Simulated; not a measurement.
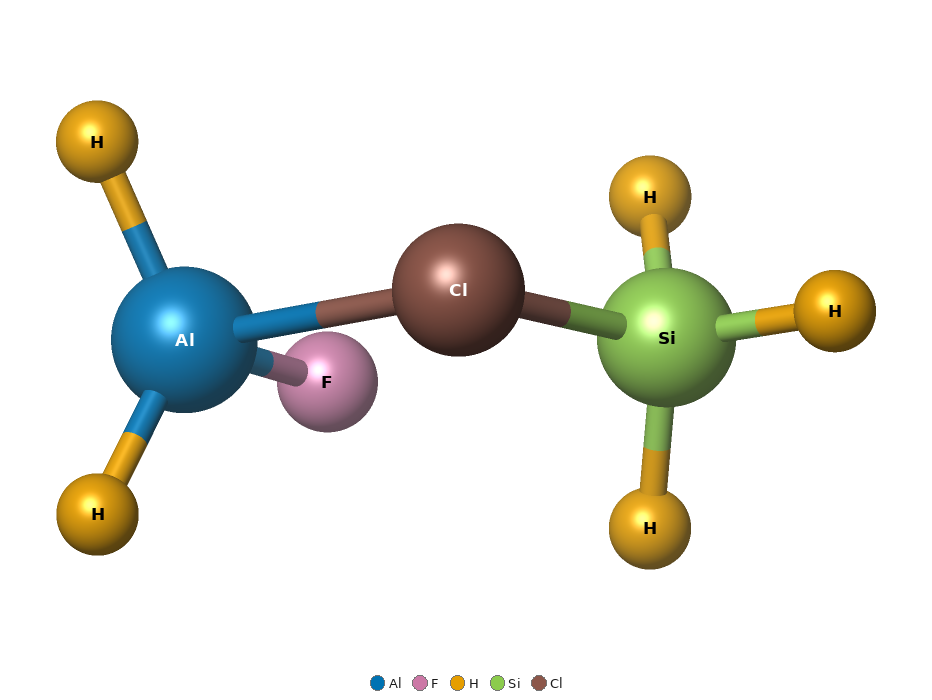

A ball-and-stick model of a molecule.

The geometry was computed by an optimisation with PBE0-D4/def2-TZVP.

Which formula does it have?

AlClFH5Si, 9 atoms: 1 aluminium, 1 chlorine, 1 fluorine, 5 hydrogen and 1 silicon.

How many sets of symmetry-equivalent atoms are there?

7: 1 Al, 1 F, 2 H, 1 Si, 1 Cl, 2 H, 1 H.

Which point group does it belong to?

Cs.

The parts below concern this one geometry. Atoms keep their numbers from picture to picture.

## Vibrations

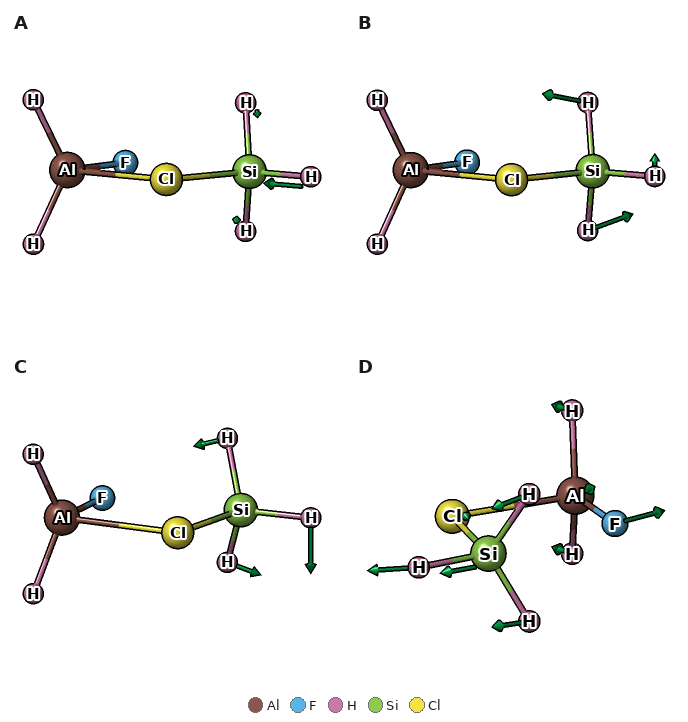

4 normal modes of one molecule or complex, as arrows. Harmonic vibrations computed with RKS PBE0-D4/def2-TZVP at a stationary point of the same level.

Match the panels to the wavenumbers 105 cm⁻¹, 632 cm⁻¹, 958 cm⁻¹, 2258 cm⁻¹.

A: 2258 cm⁻¹, Si–H stretching
B: 632 cm⁻¹, Cl–Si–H bending
C: 958 cm⁻¹, H–Si–H bending
D: 105 cm⁻¹

## Dipole moment

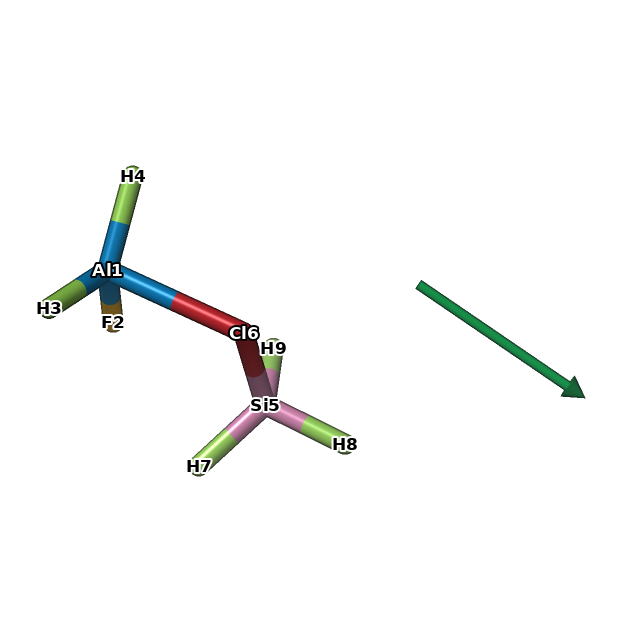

The arrow beside the molecule shows the direction of the dipole moment, from the negative to the positive end (its length means nothing). Method: RKS PBE0-D4/def2-TZVP.

How large is the dipole moment?

2.83 D; it points from the side of H3, H4 to the side of H8 (the outermost atoms at the two ends).

## Electronic properties

Level of theory: RKS BHLYP-D4/def2-TZVPP.

What is the dispersion correction?

−27.0 kJ/mol.

Wall-clock times with 9 atoms in the input: BHLYP-D4/def2-TZVPP, 2.5 s; PBE0-D4/def2-TZVP, 44 s; PBE0-D4/def2-TZVP vibrational analysis, 1.8 min. They ran on 4 threads of Arm Neoverse V1. Launch command: `dft run in.yaml --threads 4 --pin off --events-out ev --progress --plain --max-ram 9574MiB`. Each time covers all that its run computed. The hosts were shared, so the times are rough. The program was a development build.
